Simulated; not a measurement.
## Random rock-salt alloy of NbC and TiC (64 atoms) in motion

Wanted: a short trajectory of random rock-salt alloy of NbC and TiC (64 atoms) with its pair distributions.

Program: an electronic-structure code. Level of theory: Kohn-Sham DFT, PBE, PAW (set soft_2), plane waves. Results are calculated unless marked as measured.

## (1) Set-up

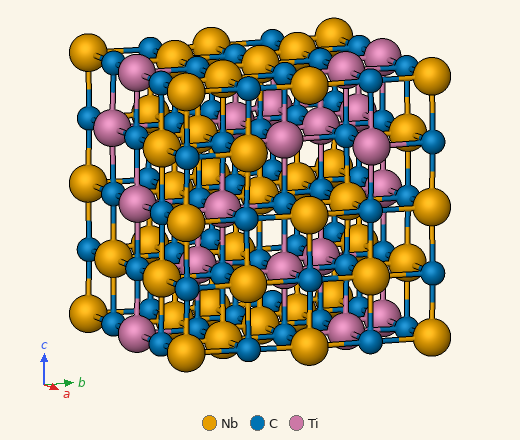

The starting structure, seen slightly off an axis (niobium orange, carbon blue, titanium pink). Some periodic images of atoms are drawn too.

The cell holds 64 atoms: 20 Nb, 32 C and 12 Ti. Its edges and angles: a = 8.834 Å, b = 8.834 Å, c = 8.834 Å, α = 90.0°, β = 90.0°, γ = 90.0°. It derives from NbC (rock-salt) and TiC, repeated 2×2×2. Rock-salt NbC, 2 x 2 x 2 conventional cells, 12 of 32 Nb sites given to Ti at random (x = 0.375), lattice by Vegard's rule (a = 4.417 Å); not relaxed, displaced by a Gaussian of 0.02 Å.

Before any run, some limits are plain. The host structure and its lattice constant were typed by rule, without a check against the phase diagram.

## (2) Dynamics started at 900 K

A Langevin thermostat couples each atom to a heat bath, at the price of damped dynamics. The time step is 1.0 fs.

Input file input.yaml:

```yaml
crystal:
  lattice:
    - [8.8336, 0.0, 0.0]
    - [0.0, 8.8336, 0.0]
    - [0.0, 0.0, 8.8336]
  atoms:
    - { symbol: Nb, position: [0.00199, 0.99924, 0.00135] }
    - { symbol: C, position: [0.25231, 0.00284, 0.999] }
    - { symbol: Nb, position: [0.99948, 0.25152, 0.2509] }
    - { symbol: C, position: [0.25247, 0.25115, 0.25301] }
    - { symbol: Nb, position: [0.24844, 0.00361, 0.24897] }
    - { symbol: C, position: [0.00267, 0.00276, 0.24676] }
    - { symbol: Nb, position: [0.24731, 0.2541, 0.99803] }
    - { symbol: C, position: [0.00019, 0.25347, 0.99863] }
    - { symbol: Nb, position: [0.99906, 0.99993, 0.49986] }
    - { symbol: C, position: [0.25243, 0.00218, 0.49772] }
    - { symbol: Nb, position: [0.99944, 0.2538, 0.75142] }
    - { symbol: C, position: [0.25123, 0.25203, 0.75189] }
    - { symbol: Ti, position: [0.25189, 0.99709, 0.75044] }
    - { symbol: C, position: [0.99955, 0.00443, 0.7492] }
    - { symbol: Nb, position: [0.25131, 0.25077, 0.49707] }
    - { symbol: C, position: [0.99953, 0.24403, 0.49992] }
    - { symbol: Nb, position: [0.00309, 0.50025, 0.99634] }
    - { symbol: C, position: [0.25133, 0.49901, 0.99666] }
    - { symbol: Nb, position: [0.99523, 0.7529, 0.24904] }
    - { symbol: C, position: [0.24918, 0.74921, 0.25142] }
    - { symbol: Nb, position: [0.25228, 0.50181, 0.249] }
    - { symbol: C, position: [0.00187, 0.50387, 0.25168] }
    - { symbol: Nb, position: [0.25088, 0.75171, 0.99921] }
    - { symbol: C, position: [0.00201, 0.74946, 0.99929] }
    - { symbol: Nb, position: [0.00416, 0.49871, 0.50005] }
    - { symbol: C, position: [0.2457, 0.49909, 0.49899] }
    - { symbol: Ti, position: [0.00393, 0.75317, 0.7473] }
    - { symbol: C, position: [0.24862, 0.75022, 0.7483] }
    - { symbol: Ti, position: [0.24831, 0.50049, 0.7483] }
    - { symbol: C, position: [0.00462, 0.50143, 0.74444] }
    - { symbol: Nb, position: [0.25009, 0.75053, 0.50082] }
    - { symbol: C, position: [0.99634, 0.75156, 0.50041] }
    - { symbol: Ti, position: [0.50318, 0.9972, 0.9997] }
    - { symbol: C, position: [0.75081, 0.99704, 0.99743] }
    - { symbol: Ti, position: [0.50092, 0.24539, 0.2496] }
    - { symbol: C, position: [0.74711, 0.24813, 0.25008] }
    - { symbol: Nb, position: [0.74714, 0.00106, 0.24906] }
    - { symbol: C, position: [0.49752, 0.00294, 0.24782] }
    - { symbol: Nb, position: [0.75158, 0.24957, 0.99908] }
    - { symbol: C, position: [0.49923, 0.24514, 0.0016] }
    - { symbol: Ti, position: [0.49969, 0.00136, 0.49722] }
    - { symbol: C, position: [0.74892, 0.0027, 0.50029] }
    - { symbol: Nb, position: [0.49856, 0.25025, 0.74978] }
    - { symbol: C, position: [0.74453, 0.25146, 0.75067] }
    - { symbol: Nb, position: [0.7516, 0.0007, 0.74797] }
    - { symbol: C, position: [0.50092, 0.9973, 0.75154] }
    - { symbol: Ti, position: [0.74943, 0.247, 0.50073] }
    - { symbol: C, position: [0.49981, 0.25285, 0.49832] }
    - { symbol: Nb, position: [0.50257, 0.50026, 0.00277] }
    - { symbol: C, position: [0.74798, 0.50167, 0.00037] }
    - { symbol: Ti, position: [0.50015, 0.74808, 0.2502] }
    - { symbol: C, position: [0.7504, 0.75164, 0.25296] }
    - { symbol: Ti, position: [0.75194, 0.49919, 0.25096] }
    - { symbol: C, position: [0.50393, 0.49547, 0.24802] }
    - { symbol: Ti, position: [0.75155, 0.74901, 0.00251] }
    - { symbol: C, position: [0.49746, 0.7464, 0.00221] }
    - { symbol: Nb, position: [0.49882, 0.50006, 0.49943] }
    - { symbol: C, position: [0.74934, 0.50038, 0.5042] }
    - { symbol: Ti, position: [0.4967, 0.74877, 0.75087] }
    - { symbol: C, position: [0.75345, 0.74982, 0.75156] }
    - { symbol: Ti, position: [0.75098, 0.49884, 0.75094] }
    - { symbol: C, position: [0.50068, 0.50038, 0.749] }
    - { symbol: Nb, position: [0.74997, 0.75794, 0.49974] }
    - { symbol: C, position: [0.50022, 0.74924, 0.50379] }
kpoints:
  mp_grid: { grid: [1, 1, 1] }
hamiltonian:
  xc: pbe
scf:
  occupations: { method: gaussian, width: 0.05 }
output:
  forces: true
md:
  timestep: 1.0
  n_steps: 57
  ensemble: nvt_langevin
  temperature: 900
  initial_velocities: maxwell_boltzmann
  seed: 2555
```

The run is started by

```bash
dft run input.yaml --threads 8 --pin off --max-ram 15872MiB --backend cpu --events-out ev --progress --plain --runs-dir out
```

Numbers of over 12 decimals in the logs are rounded to 6 here.

What it wrote:

```text
Warning: md: disabling space-group detection — thermal motion breaks the input geometry's symmetry, so no spatial operation reduces the k-mesh or symmetrises the density; time reversal is kept, so that k and −k are solved as one point where they differ and the mesh holds both, and exact exchange and, on two spinor components, a DFT+U term hold to it where the run has them: [...]
Engine: dft, aarch64-unknown-linux-gnu
Pseudopotentials: kind: paw
Pseudopotential: Nb, paw, valence charge 13, recommended cutoff 420 eV (normal), Nb.paw
Pseudopotential: C, paw, valence charge 4, recommended cutoff 420 eV (normal), C.paw
Pseudopotential: Ti, paw, valence charge 12, recommended cutoff 420 eV (normal), Ti.paw
Functional definition: PBE
  parameter kappa = 0.804
  parameter beta = 0.066725
  exchange = pbe_x(kappa = kappa, mu = beta*pi^2/3)
  correlation = pbe_c(beta = beta)
Crystal: 64 atoms, lattice volume = 689.308 Å³
Basis set: ecut = 420 eV, 13397 PW (Γ), exchange–correlation on 120×120×120 points (8 copies of the dense FFT grid, shifted against one another)
Bands: 330, of which v1, the nominal top of the filled ones, is band 266 counted from 1 (265 counted from 0)
Symmetry: 1 space group operations
k-points: 1
Non-local potential: Nb, projectors of the file, l = 0: 3, l = 1: 2, l = 2: 2, l = 3: 1
Non-local potential: C, projectors of the file, l = 0: 2, l = 1: 2, l = 2: 1
Non-local potential: Ti, projectors of the file, l = 0: 3, l = 1: 2, l = 2: 3, l = 3: 1
PAW form: soft (Blöchl's): semilocal exchange-correlation on the pseudo side does not see the compensation charge
PAW one-centre angular grid: Nb, 590 points (default); XC on 64 Gauss nodes
PAW one-centre angular grid: C, 110 points (default); XC on 64 Gauss nodes
PAW one-centre angular grid: Ti, 590 points (default); XC on 64 Gauss nodes
Initial density: superposition of atomic densities (neutral atoms: chi_scale 0, normalization atom), corrected by the library's trained network
Initial wavefunctions: pseudopotential atomic-orbital guess
Functional: x = pbe(κ = 0.804, μ = 0.219515), c = pbe(β = 0.066725)
SCF iter   1: F=—  HF=-129113.239533 eV  |F-HF|=—  |Δ(HF+E_count)|=         —  Δρ=1.29e-2  dr2=1.27e0  ethr=1.77e-3  ⟨swp⟩=4.0  Hψ=1190  notcnv=0  defer=11
preconditioner: auto → Resta (q_TF=auto, 2.613 Å⁻¹)  ε∞=11.4  [insulator: Δε(μ)=0.852 eV  Ē_g=7.303 eV  σ=0.050 eV  W_gap=0.61  n_scr=202 (ndim 8)  ℏωp=23.5 eV  f_vac=0.000  D(μ)=61.09/eV (n_scr^D=738)  ε∞_Penn≈11.4]
SCF iter   2: F=—  HF=-129113.072646 eV  |F-HF|=—  |Δ(HF+E_count)|=   1.67e-1  Δρ=6.80e-3  dr2=3.03e-1  ethr=2.38e-4  ⟨swp⟩=2.0  Hψ=472  notcnv=0  defer=57
SCF iter   3: F=—  HF=-129113.031152 eV  |F-HF|=—  |Δ(HF+E_count)|=   4.15e-2  Δρ=1.27e-3  dr2=8.92e-3  ethr=5.69e-5  ⟨swp⟩=2.0  Hψ=365  notcnv=0  defer=57
SCF iter   4: F=—  HF=-129113.030306 eV  |F-HF|=—  |Δ(HF+E_count)|=   8.46e-4  Δρ=2.34e-4  dr2=2.95e-4  ethr=1.68e-6  ⟨swp⟩=2.0  Hψ=365  notcnv=0  defer=57
SCF iter   5: F=—  HF=-129113.030306 eV  |F-HF|=—  |Δ(HF+E_count)|=   8.56e-8  Δρ=5.04e-5  dr2=1.21e-5  ethr=5.54e-8  ⟨swp⟩=2.0  Hψ=412  notcnv=0  defer=57
SCF iter   6: F=—  HF=-129113.031855 eV  |F-HF|=—  |Δ(HF+E_count)|=   1.55e-3  Δρ=1.37e-5  dr2=7.50e-7  ethr=2.27e-9  ⟨swp⟩=2.0  Hψ=598  notcnv=0  defer=57
SCF iter   7: F=-129113.031855 eV  HF=-129113.031855 eV  |F-HF|=4.63e-9  |Δ(HF+E_count)|=   3.21e-7  Δρ=2.60e-6  dr2=3.06e-8  ethr=1.20e-11  ⟨swp⟩=4.0  Hψ=1007  notcnv=0
SCF 1 converged in 7 iterations: F = -129113.031855 eV  dr2 = 3.06e-8
  greatest PAW one-centre occupation: 0.999 electrons in one spin orbital (limit 2), on the Ti atom at site 54 (counted from 0), in its partial waves of l = 0
md step     0: t =     0.00 fs  T =   885.9 K  F+E_penalty+E_count = -129113.03185549 eV  E_kin = 7.329042 eV  (7 SCF iters)
[...]
md step     1: t =     1.00 fs  T =   887.5 K  F+E_penalty+E_count = -129113.01384222 eV  E_kin = 7.342315 eV  (6 SCF iters)
[...]
md step     2: t =     2.00 fs  T =   845.8 K  F+E_penalty+E_count = -129112.90440910 eV  E_kin = 6.997178 eV  (6 SCF iters)
md step     3: t =     3.00 fs  T =   834.5 K  F+E_penalty+E_count = -129112.71583080 eV  E_kin = 6.903467 eV  (8 SCF iters)
md step     4: t =     4.00 fs  T =   799.4 K  F+E_penalty+E_count = -129112.44808299 eV  E_kin = 6.612795 eV  (7 SCF iters)
md step     5: t =     5.00 fs  T =   748.6 K  F+E_penalty+E_count = -129112.10658432 eV  E_kin = 6.192754 eV  (6 SCF iters)
md step     6: t =     6.00 fs  T =   686.7 K  F+E_penalty+E_count = -129111.72050668 eV  E_kin = 5.680417 eV  (5 SCF iters)
md step     7: t =     7.00 fs  T =   669.5 K  F+E_penalty+E_count = -129111.30287374 eV  E_kin = 5.538905 eV  (5 SCF iters)
md step     8: t =     8.00 fs  T =   624.4 K  F+E_penalty+E_count = -129110.85967911 eV  E_kin = 5.165336 eV  (5 SCF iters)
md step     9: t =     9.00 fs  T =   579.0 K  F+E_penalty+E_count = -129110.41430899 eV  E_kin = 4.789700 eV  (5 SCF iters)
md step    10: t =    10.00 fs  T =   540.4 K  F+E_penalty+E_count = -129109.98976506 eV  E_kin = 4.470769 eV  (6 SCF iters)
md step    11: t =    11.00 fs  T =   495.1 K  F+E_penalty+E_count = -129109.59373152 eV  E_kin = 4.095899 eV  (5 SCF iters)
md step    12: t =    12.00 fs  T =   464.1 K  F+E_penalty+E_count = -129109.23951194 eV  E_kin = 3.839158 eV  (5 SCF iters)
md step    13: t =    13.00 fs  T =   419.7 K  F+E_penalty+E_count = -129108.95179593 eV  E_kin = 3.471643 eV  (5 SCF iters)
md step    14: t =    14.00 fs  T =   406.7 K  F+E_penalty+E_count = -129108.75924628 eV  E_kin = 3.364416 eV  (5 SCF iters)
md step    15: t =    15.00 fs  T =   396.0 K  F+E_penalty+E_count = -129108.65039756 eV  E_kin = 3.275746 eV  (5 SCF iters)
md step    16: t =    16.00 fs  T =   393.5 K  F+E_penalty+E_count = -129108.61334202 eV  E_kin = 3.255385 eV  (5 SCF iters)
md step    17: t =    17.00 fs  T =   399.2 K  F+E_penalty+E_count = -129108.65696829 eV  E_kin = 3.302514 eV  (5 SCF iters)
md step    18: t =    18.00 fs  T =   436.3 K  F+E_penalty+E_count = -129108.76752639 eV  E_kin = 3.609010 eV  (5 SCF iters)
md step    19: t =    19.00 fs  T =   447.9 K  F+E_penalty+E_count = -129108.92425206 eV  E_kin = 3.705304 eV  (5 SCF iters)
md step    20: t =    20.00 fs  T =   452.1 K  F+E_penalty+E_count = -129109.11990375 eV  E_kin = 3.739945 eV  (6 SCF iters)
md step    21: t =    21.00 fs  T =   485.6 K  F+E_penalty+E_count = -129109.33791590 eV  E_kin = 4.017479 eV  (5 SCF iters)
md step    22: t =    22.00 fs  T =   520.2 K  F+E_penalty+E_count = -129109.56400873 eV  E_kin = 4.303046 eV  (5 SCF iters)
md step    23: t =    23.00 fs  T =   563.1 K  F+E_penalty+E_count = -129109.80317253 eV  E_kin = 4.658677 eV  (5 SCF iters)
[...]
md step    50: t =    50.00 fs  T =   663.2 K  F+E_penalty+E_count = -129109.76861288 eV  E_kin = 5.486469 eV  (6 SCF iters)
md step    51: t =    51.00 fs  T =   683.4 K  F+E_penalty+E_count = -129109.90955410 eV  E_kin = 5.653502 eV  (5 SCF iters)
md step    52: t =    52.00 fs  T =   684.1 K  F+E_penalty+E_count = -129110.03442003 eV  E_kin = 5.659597 eV  (5 SCF iters)
md step    53: t =    53.00 fs  T =   712.6 K  F+E_penalty+E_count = -129110.14619968 eV  E_kin = 5.895406 eV  (5 SCF iters)
md step    54: t =    54.00 fs  T =   712.3 K  F+E_penalty+E_count = -129110.23683587 eV  E_kin = 5.892547 eV  (5 SCF iters)
md step    55: t =    55.00 fs  T =   747.0 K  F+E_penalty+E_count = -129110.29716522 eV  E_kin = 6.179717 eV  (5 SCF iters)
md step    56: t =    56.00 fs  T =   739.7 K  F+E_penalty+E_count = -129110.32055810 eV  E_kin = 6.119062 eV  (5 SCF iters)
[...]
md step    57: t =    57.00 fs  T =   705.9 K  F+E_penalty+E_count = -129110.30967744 eV  E_kin = 5.839965 eV  (6 SCF iters)
SCF converged after 6 iterations
Free energy (F): -129110.309677 eV
Harris-Foulkes:  -129110.309677 eV  (|F-HF|=9.34e-9)
Internal energy: -129110.305891 eV  (E = F + TS)
E sigma→0 (E₀):  -129110.307784 eV
Entropy (-TS):   -0.003787 eV (-0.059 meV/atom)
Fermi energy:    17.592890 eV
--- Per-component energies (eV) ---
  E_band       = -2000.328367
  E_kinetic    = 14058.336504
  E_local      = -23423.182255  (includes V_loc(G=0)·N_el)
  E_nonlocal   = 3247.117664
  E_hartree    = 8088.676606
  E_xc         = -6278.150795
  E_vxc        = -7709.763756  (∫ρ·V_xc dr)
  E_paw        = -77167.591442  (= ΣΔE_a)
  E_vpaw       = -4350.192267  (= ΣTr[D̂ρ^β])
  E_aug_tail   = 0.001773  (compensation charges beyond the density's cutoff)
  E_ewald      = -47635.513945
  E_smearing   = -0.003787  (= −TS)
  E_closure    = 0.000000  (closes the sum)
  Σ components = -129110.309677   (vs F -129110.309677, Δ=0.00e0)
--- Forces (eV/Å), atoms counted from 1 ---
  atom   1  Nb     0.22293327     0.60543157    -1.53419624
  atom   2  C     -0.18963380     0.31147368    -0.69867072
  atom   3  Nb     0.28897016     0.48769102     0.09108348
  atom   4  C     -0.09401097    -0.59363732     1.15972186
  atom   5  Nb     0.35431161    -0.30968929     0.41746292
  atom   6  C      0.18498956    -1.16802526     1.08687287
  atom   7  Nb     0.09223741    -0.09371364    -0.37999140
  atom   8  C      0.86679657    -0.72248153    -0.83739181
  atom   9  Nb     0.06590976    -0.31049925    -2.09077887
  atom  10  C      1.40786127    -0.38976930     0.26524603
  atom  11  Nb    -1.35123266     0.15954926    -0.04645609
  atom  12  C      0.13529374    -0.86012352    -0.48462331
  atom  13  Ti     0.35436487     0.25286457    -0.33229880
  atom  14  C      0.06359610     0.29910880     2.02838560
[...]
atom  63  Nb     0.44271861     2.37640168    -1.75698207
  atom  64  C     -0.07923411     1.34469248     0.74909519
  max |Σ_I F_I| component: 4.05e-5 eV/Å
--- MD trajectory: 57 steps, t = 0.0 → 57.0 fs ---
  final state: T = 705.9 K   F+E_penalty+E_count = -129110.30967744 eV   E_kin = 5.839965 eV
```

It took 2.3 min on 8 threads of Arm Neoverse V1, shared host; peak memory 1.1 GiB.

The column dr2 measures how far the density is from self-consistency, as an energy; F and HF (Harris–Foulkes) agree once it is small.

The program notes that it switched symmetry off.

The trajectory, sampled:

| time (fs) | T (K) | potential (meV/atom) |
| --- | --- | --- |
| 0.0 | 886 | 0.0 |
| 4.0 | 799 | 9.1 |
| 8.0 | 624 | 33.9 |
| 11.0 | 495 | 53.7 |
| 15.0 | 396 | 68.5 |
| 19.0 | 448 | 64.2 |
| 23.0 | 563 | 50.4 |
| 27.0 | 649 | 39.2 |
| 30.0 | 655 | 40.3 |
| 34.0 | 522 | 53.9 |
| 38.0 | 442 | 67.6 |
| 42.0 | 446 | 70.6 |
| 46.0 | 579 | 61.8 |
| 49.0 | 655 | 53.4 |
| 53.0 | 713 | 45.1 |
| 57.0 | 706 | 42.5 |

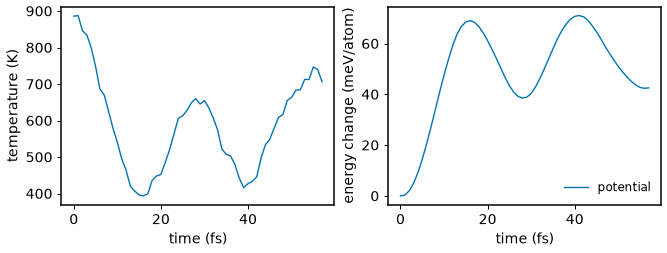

Temperature and energies against time.

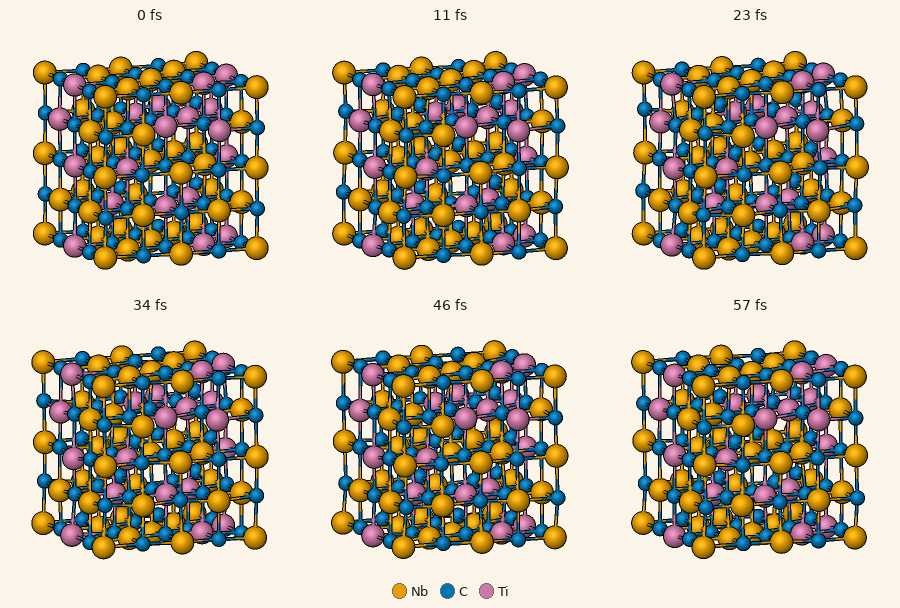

6 frames of the run.

Mean square displacement from the first frame to the last: Nb 0.015 Å², C 0.013 Å², Ti 0.011 Å².

Table of mean square displacement by time lag:

| time lag (fs) | C (Å²) | Nb (Å²) | Ti (Å²) |
| --- | --- | --- | --- |
| 1.0 | 1.3e-4 | 1.4e-5 | 3.8e-5 |
| 2.0 | 5.0e-4 | 5.5e-5 | 1.5e-4 |
| 4.0 | 0.00193 | 2.2e-4 | 5.8e-4 |
| 5.0 | 0.00295 | 3.4e-4 | 8.9e-4 |
| 8.0 | 0.00696 | 8.4e-4 | 0.00214 |
| 9.0 | 0.00854 | 0.00106 | 0.00265 |
| 10.0 | 0.0102 | 0.00129 | 0.00319 |
| 12.0 | 0.0136 | 0.00182 | 0.00434 |
| 13.0 | 0.0154 | 0.00211 | 0.00495 |
| 16.0 | 0.0205 | 0.00305 | 0.00682 |
| 17.0 | 0.0221 | 0.00339 | 0.00744 |
| 19.0 | 0.0252 | 0.00408 | 0.00866 |
| 20.0 | 0.0266 | 0.00444 | 0.00924 |
| 22.0 | 0.0292 | 0.00516 | 0.0103 |
| 24.0 | 0.0315 | 0.00588 | 0.0113 |
| 25.0 | 0.0325 | 0.00624 | 0.0117 |
| 27.0 | 0.0341 | 0.00695 | 0.0124 |
| 29.0 | 0.0353 | 0.00765 | 0.0130 |

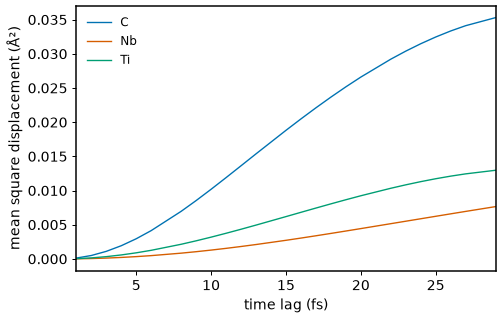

Mean square displacement, plotted against time lag.

Over the second half of 57 fs the temperature averages 586 K with swings of 101 K r.m.s. From first frame to last Nb has the largest mean square displacement, 0.015 Å² at the end; the farthest move is 0.21 Å. The mean temperature of 586 K lies well off the 900 K of the input, so the thermostat hasn't yet brought the run to equilibrium. The run spans 0.06 ps, too short for its means to be equilibrium values.

[end of part 1 of 2]

[Logs are printed without paths, hosts, clocks, repeated set-up lines and the standing remarks that a program may print on its own settings, such as how far it seeks lower states.]

[Hosts, paths, dates, database ids (printed as entryN), source tags and the programs' standing remarks are cut or masked in the printed files.]
